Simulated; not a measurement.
# Simulated STM of Pb(210), part 2 of 3

Wanted: filled- and empty-state images of Pb(210).

Plane-wave DFT, PBE-D3(BJ), built-in PAW (the session's first sound run).

So far, work function, upper face (eV): step 2 (relaxing the slab) 3.75.

### Step 3. Images and spectra

This step: plane-wave DFT, PBE-D3(BJ), built-in PAW; Tersoff-Hamann images.

In the Tersoff-Hamann model the current follows the density of the states between the Fermi level and the bias, at the tip's place. That density is a faint tail, so the mesh is dense, empty bands are added and converged tightly, and narrow windows give the spectrum.

Input file input.yaml:

```yaml
crystal:
  lattice:
    - [4.95, 0.0, 0.0]
    - [-2.475, 5.53426824, 0.0]
    - [0.0, 0.0, 25.8548291909]
  atoms:
    - { symbol: Pb, position: [0.1, 0.2, 0.3287586987] }
    - { symbol: Pb, position: [0.8, 0.6, 0.371569024] }
    - { symbol: Pb, position: [0.5, 0.0, 0.4143793494] }
    - { symbol: Pb, position: [0.2007253157, 0.3975902398, 0.4529317817] }
    - { symbol: Pb, position: [0.9037047437, 0.7979095513, 0.5001841387] }
    - { symbol: Pb, position: [0.6061231564, 0.1983912352, 0.5445223703] }
    - { symbol: Pb, position: [0.3094987379, 0.6002572615, 0.5856511322] }
    - { symbol: Pb, position: [0.0117547243, 0.0064522835, 0.6288416603] }
    - { symbol: Pb, position: [0.7183431323, 0.4139502329, 0.6669684149] }
kpoints:
  mp_grid: { grid: [14, 12, 1] }
hamiltonian:
  xc: pbe
  dispersion: d3bj
scf:
  occupations: { method: fermi_dirac, width: 0.05 }
  convergence: { dr2_threshold: 1.0e-09 }
  n_extra_bands: 20
efield:
  axis: 3
  dipole_correction: true
  ramp_position: 0.97
  ramp_width: 0.06
output:
  band_densities:
    - { e_range: [-0.2, 0] }
    - { e_range: [-0.7, 0] }
    - { e_range: [-1.5, 0] }
    - { e_range: [0, 0.2] }
    - { e_range: [0, 0.7] }
    - { e_range: [0, 1.5] }
    - { e_range: [-2.0, -1.8] }
    - { e_range: [-1.8, -1.6] }
    - { e_range: [-1.6, -1.4] }
    - { e_range: [-1.4, -1.2] }
    - { e_range: [-1.2, -1.0] }
    - { e_range: [-1.0, -0.8] }
    - { e_range: [-0.8, -0.6] }
    - { e_range: [-0.6, -0.4] }
    - { e_range: [-0.4, -0.2] }
    - { e_range: [0.2, 0.4] }
    - { e_range: [0.4, 0.6] }
    - { e_range: [0.6, 0.8] }
    - { e_range: [0.8, 1.0] }
    - { e_range: [1.0, 1.2] }
    - { e_range: [1.2, 1.4] }
    - { e_range: [1.4, 1.6] }
    - { e_range: [1.6, 1.8] }
    - { e_range: [1.8, 2.0] }
  band_residual_tolerance: 0.0001
  dos: { projected: true, e_range: [-5, 4] }
  write_potential: true
  write_density: true
  volumetric_format: npy
```

On the command line:

```console
$ dft run input.yaml --threads 4 --pin off --max-ram 6144MiB --backend cpu --events-out ev --progress --plain --runs-dir out
```

Numbers of over 12 decimals in the logs are rounded to 6 here.

The log of the run:

```text
[...]
Crystal: 9 atoms, lattice volume = 708.283 Å³
Basis set: ecut = 420 eV, 13821 PW (Γ)
Bands: 83, of which v1, the nominal top of the filled ones, is band 63 counted from 1 (62 counted from 0)
Symmetry: 1 space group operations
[...]
k-points: 86 of 168 (time reversal used)
[...]
SCF iter   1: F=—  HF=-107159.176637 eV  |F-HF|=—  |Δ(HF+E_count)|=         —  Δρ=9.45e-4  dr2=5.13e-2  ethr=1.77e-3  p=-0.004 e·Å  D=-1.06e-3 V/Å  ΔV_dip=0.03 eV  dr2_dipole=1.49e-5  V_vac-E_F(+/−)=3.63/3.60 eV  ⟨swp⟩=6.8  Hψ=29988  notcnv=0  defer=398
[...]
SCF iter   9: F=-107159.177969 eV  HF=-107159.177969 eV  |F-HF|=1.60e-10  |Δ(HF+E_count)|=  6.11e-10  Δρ=1.35e-7  dr2=1.56e-10  ethr=1.00e-12  p=-0.004 e·Å  D=-9.33e-4 V/Å  ΔV_dip=0.02 eV  dr2_dipole=3.34e-12  V_vac-E_F(+/−)=3.78/3.75 eV  ⟨swp⟩=16.2  Hψ=36864  notcnv=0
SCF 1 converged in 9 iterations: F = -107159.177969 eV  dr2 = 1.56e-10
[...]
WARN: The output density's exchange-correlation potential varies sharply where the density is thin. Do not read a vacuum level from v_tot or v_xc, or from such a field of the output density. On a cell that repeats whose density bears no net charge and no dipole along the vacuum's axis use v_es (v_loc + v_h of the components); under efield.dipole_correction with no amplitude use v_es + v_field, which holds any externa [...]
SCF converged after 9 iterations
Free energy (F): -107159.177969 eV
[...]
Internal energy: -107159.130895 eV  (E = F + TS)
E sigma→0 (E₀):  -107159.154432 eV
Entropy (-TS):   -0.047074 eV (-5.230 meV/atom)
Fermi energy:    1.905690 eV
Dipole field:    D = -0.000935 V/Å  (p = -0.003658 e·Å, saw-weighted, corrected)
Work function:   Φ+ = 3.7774 eV   Φ− = 3.7532 eV
[...]
--- Band table (eV; the first three rows and the last of 86) ---
  k-point 0: bands = [... 59 lower, 0.6192, 0.8358, 0.9598, 1.2840, 1.5435, 1.7476, 2.4006, 2.7913, ... 16 higher]
  k-point 1: bands = [... 59 lower, 0.8961, 0.9804, 1.0297, 1.0959, 1.6719, 2.0512, 2.3771, 2.6372, ... 16 higher]
  k-point 2: bands = [... 59 lower, 0.7088, 0.8513, 1.2385, 1.6396, 1.9935, 2.3445, 2.3905, 2.5750, ... 16 higher]
  k-point 85: bands = [... 59 lower, 0.4620, 1.0605, 1.5152, 1.5670, 2.1430, 2.1685, 2.5114, 2.6834, ... 16 higher]
--- Band densities, each state counted as filled ---
  window                                       electrons  max residual (eV)  cut levels
  e_range: [-0.2, 0]                            1.321429             5.7e-6           0
  e_range: [-0.7, 0]                            3.940476             5.7e-6           0
  e_range: [-1.5, 0]                            8.404762             5.7e-6           0
  e_range: [0, 0.2]                             0.880952             4.5e-5           0
  e_range: [0, 0.7]                             3.666667             5.0e-5           0
  e_range: [0, 1.5]                             8.285714             5.0e-5           0
  e_range: [-2, -1.8]                           1.178571             1.8e-6           0
  e_range: [-1.8, -1.6]                         1.440476             1.8e-6           0
  e_range: [-1.6, -1.4]                         1.071429             1.5e-6           0
  e_range: [-1.4, -1.2]                         1.214286             1.9e-6           0
  e_range: [-1.2, -1]                           1.202381             1.6e-6           0
  e_range: [-1, -0.8]                           1.119048             1.5e-6           0
  e_range: [-0.8, -0.6]                         0.690476             1.3e-6           0
  e_range: [-0.6, -0.4]                         0.904762             2.5e-6           0
  e_range: [-0.4, -0.2]                         1.250000             2.7e-6           0
  e_range: [0.2, 0.4]                           0.904762             5.0e-5           0
  e_range: [0.4, 0.6]                           1.059524             4.0e-5           0
  e_range: [0.6, 0.8]                           1.357143             3.5e-5           0
  e_range: [0.8, 1]                             1.190476             3.5e-5           0
  e_range: [1, 1.2]                             0.857143             3.3e-5           0
  e_range: [1.2, 1.4]                           1.202381             3.5e-5           0
  e_range: [1.4, 1.6]                           1.369048             3.5e-5           0
  e_range: [1.6, 1.8]                           1.630952             3.2e-5           0
  e_range: [1.8, 2]                             1.380952             2.9e-5           0
```

Wall time 3.8 min (4 threads of Arm Neoverse V1, shared host); peak memory 5 GiB.

Reading the cycles: dr2 is the Hartree energy of the density residual (eV), the measure of convergence; HF is the Harris–Foulkes estimate of the energy, which meets the free energy F at convergence.

This step gave:

- energy at zero smearing: -107159.1544 eV
- work function, upper face: 3.777 eV
- work function, lower face: 3.753 eV
- dipole along the normal: -0.003658 e·Å
- decay constant at -0.2 V: 1.062 Å⁻¹
- decay constant at -0.7 V: 1.070 Å⁻¹
- decay constant at -1.5 V: 1.107 Å⁻¹
- decay constant at +0.2 V: 1.009 Å⁻¹
- decay constant at +0.7 V: 0.9805 Å⁻¹
- decay constant at +1.5 V: 0.9077 Å⁻¹
- step between the vacuum levels: 0.02416 eV

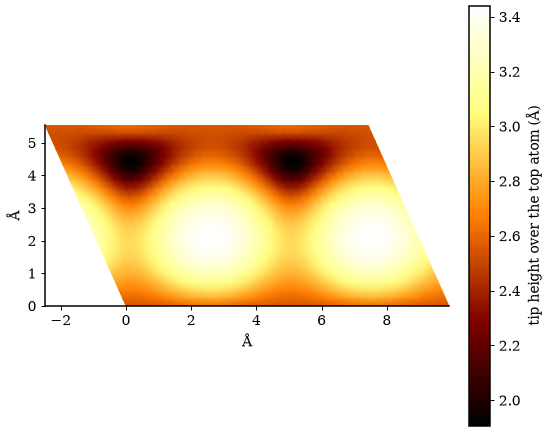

Tip height over the top atom over a1 and a2. Constant current at the density 6.810e-05 e/Å^3, sample bias +0.2 V. The cell is repeated, with its origin at the lower left corner.

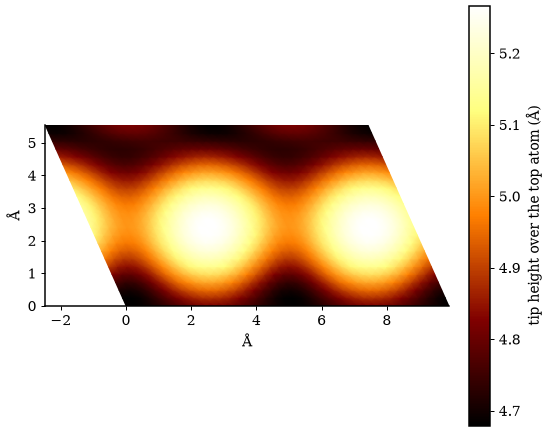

Tip height over the top atom over a1 and a2. Constant current at the density 1.447e-06 e/Å^3, sample bias -0.2 V. The cell is repeated, with its origin at the lower left corner.

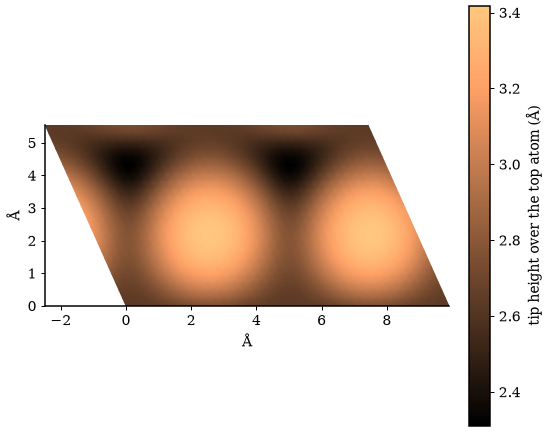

Tip height over the top atom over a1 and a2. Constant current at the density 2.388e-04 e/Å^3, sample bias -0.7 V. The cell is repeated, with its origin at the lower left corner.

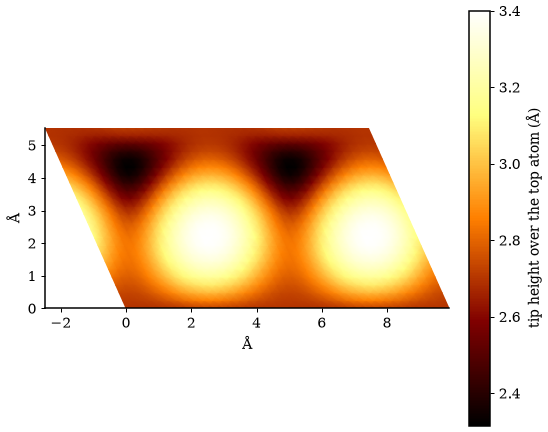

Tip height over the top atom over a1 and a2. Constant current at the density 3.459e-04 e/Å^3, sample bias -1.5 V. The cell is repeated, with its origin at the lower left corner.

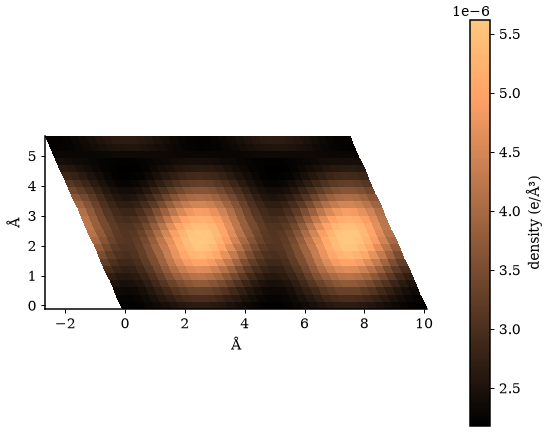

Density over a1 and a2. Constant height 5 Å over the top atom, sample bias -0.7 V. The cell is repeated, with its origin at the lower left corner.

The local density of states 4 A over the top atom by energy, zero at the Fermi level; values in e/(Å³ eV):

```tsv
energy (eV)	mean over the cell	over Pb (atom 9)
-1.90	4.7e-6	1.1e-5
-1.70	9.4e-6	2.0e-5
-1.50	1.1e-5	2.1e-5
-1.30	1.2e-5	2.7e-5
-1.10	1.1e-5	2.6e-5
-0.90	1.4e-5	2.6e-5
-0.70	9.4e-6	1.6e-5
-0.50	2.4e-5	4.6e-5
-0.30	5.1e-5	1.0e-4
-0.10	6.2e-5	1.4e-4
0.10	4.6e-5	9.7e-5
0.30	5.1e-5	9.4e-5
0.50	5.3e-5	1.0e-4
0.70	5.3e-5	1.0e-4
0.90	7.2e-5	1.5e-4
1.10	6.4e-5	1.2e-4
1.30	1.7e-4	2.6e-4
1.50	2.3e-4	3.5e-4
1.70	3.7e-4	7.0e-4
1.90	3.5e-4	6.8e-4
```

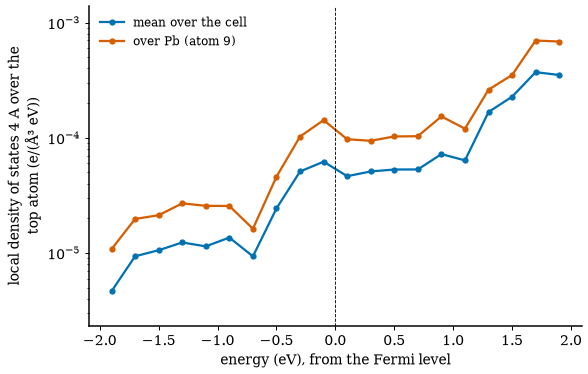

Local density of states 4 A over the top atom against energy.

States from 0 to 0.2 eV. The planar mean of the window's density by height over the top atom:

```tsv
height over the top atom (Å)	planar mean of the window's density (e/Å³)
1.50	0.00107
1.75	7.1e-4
2.00	4.6e-4
2.25	2.9e-4
2.50	1.8e-4
2.75	1.1e-4
3.00	6.8e-5
3.25	4.2e-5
3.50	2.5e-5
3.75	1.5e-5
4.00	9.3e-6
4.25	5.6e-6
4.50	3.4e-6
4.75	2.0e-6
5.00	1.2e-6
5.25	7.2e-7
5.50	4.3e-7
5.75	2.6e-7
6.00	1.5e-7
6.25	9.0e-8
6.50	5.3e-8
6.75	3.1e-8
7.00	1.8e-8
```

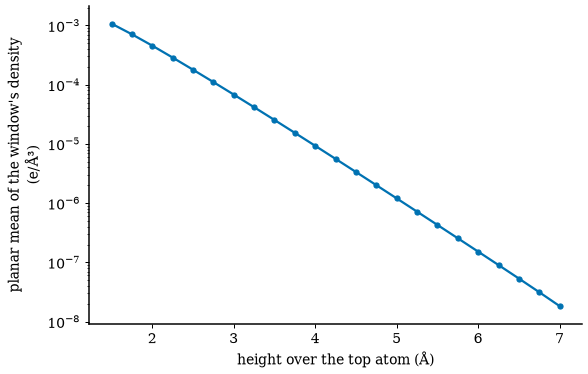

Planar mean of the window's density against height over the top atom.

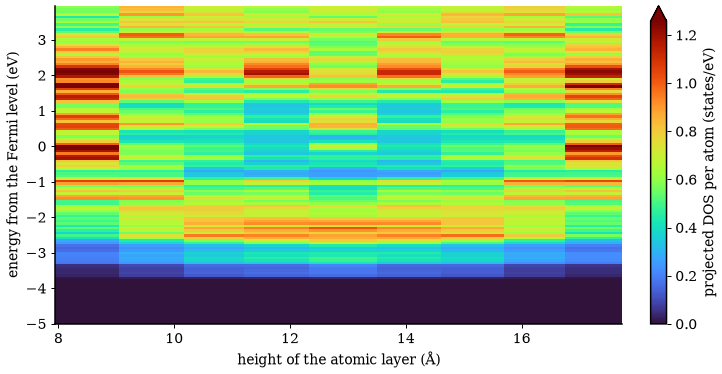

Projected DOS per atom over height of the atomic layer and energy from the Fermi level. Layers: Pb Pb Pb Pb Pb Pb Pb Pb Pb from below.

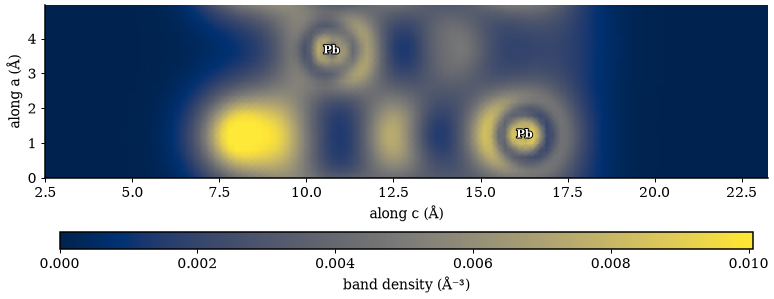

Band density in the ca plane at fractional y = 0.000, with atoms of Pb within 0.2 Å of it. The map starts off the cell's origin, so that atoms lie inside it. The far vacuum is left out of the map.

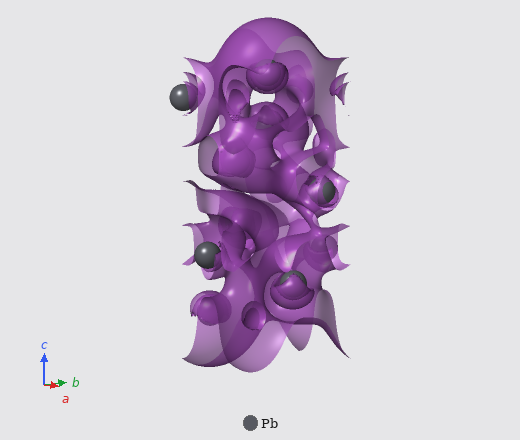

Surface of band density = 0.0035 Å⁻³, which holds about 70 % of the integral of its size.

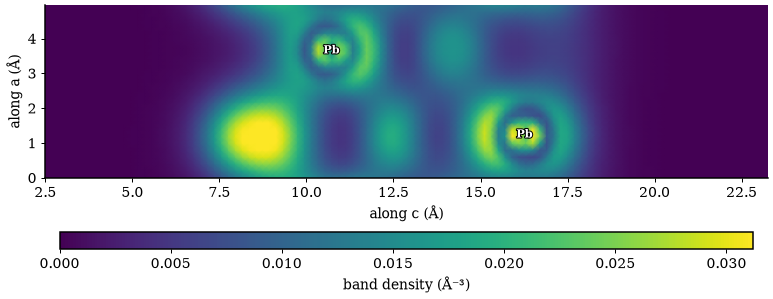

Band density in the ca plane at fractional y = 0.000, with atoms of Pb within 0.2 Å of it. The map starts off the cell's origin, so that atoms lie inside it. The far vacuum is left out of the map.

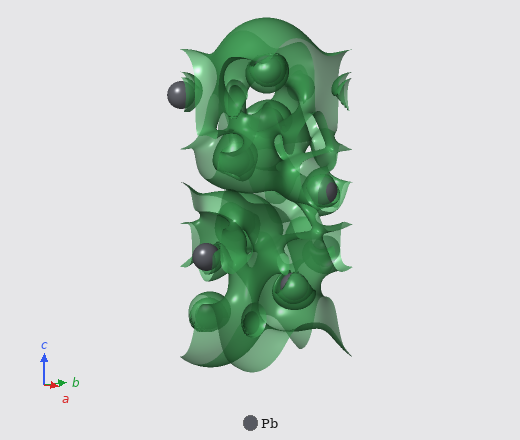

Surface of band density = 0.011 Å⁻³, which holds about 70 % of the integral of its size.

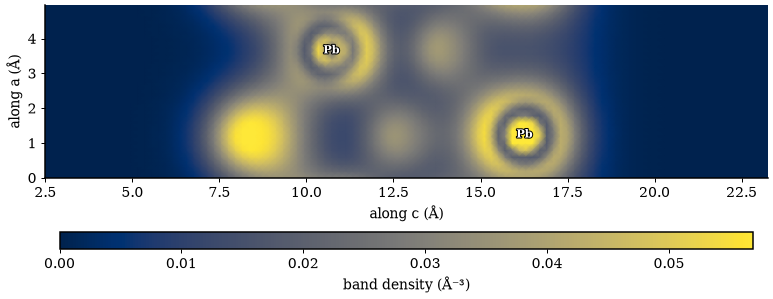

Band density in the ca plane at fractional y = 0.000, with atoms of Pb within 0.2 Å of it. The map starts off the cell's origin, so that atoms lie inside it. The far vacuum is left out of the map.

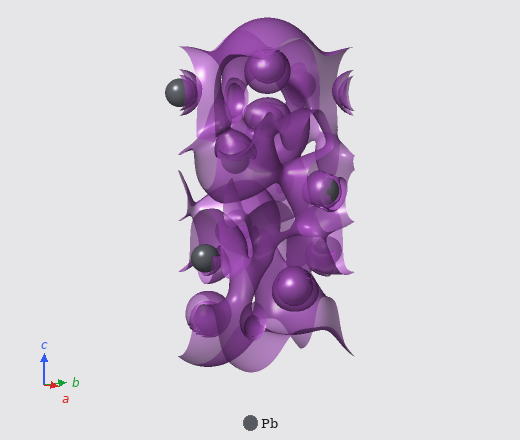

Surface of band density = 0.024 Å⁻³, which holds about 70 % of the integral of its size.

By hand: a state at energy E under a flat barrier decays with κ = 0.512 √(barrier in eV) Å⁻¹. For the window at +0.2 V the mean barrier is 3.78 − (+0.10) = 3.68 eV, so κ = 0.98 Å⁻¹ for states at the zone centre; the fit gives 1.01 Å⁻¹. It is larger, as for states with momentum along the surface, which decay faster.

Over the biases and setpoints the corrugation runs from 0.43 to 1.6 Å.

(Part 2 of 3 ends here.)

[Logs are printed without paths, hosts, clocks, repeated set-up lines and the standing remarks that a program may print on its own settings, such as how far it seeks lower states.]

[Hosts, paths, dates, database ids (printed as entryN), source tags and the programs' standing remarks are cut or masked in the printed files.]
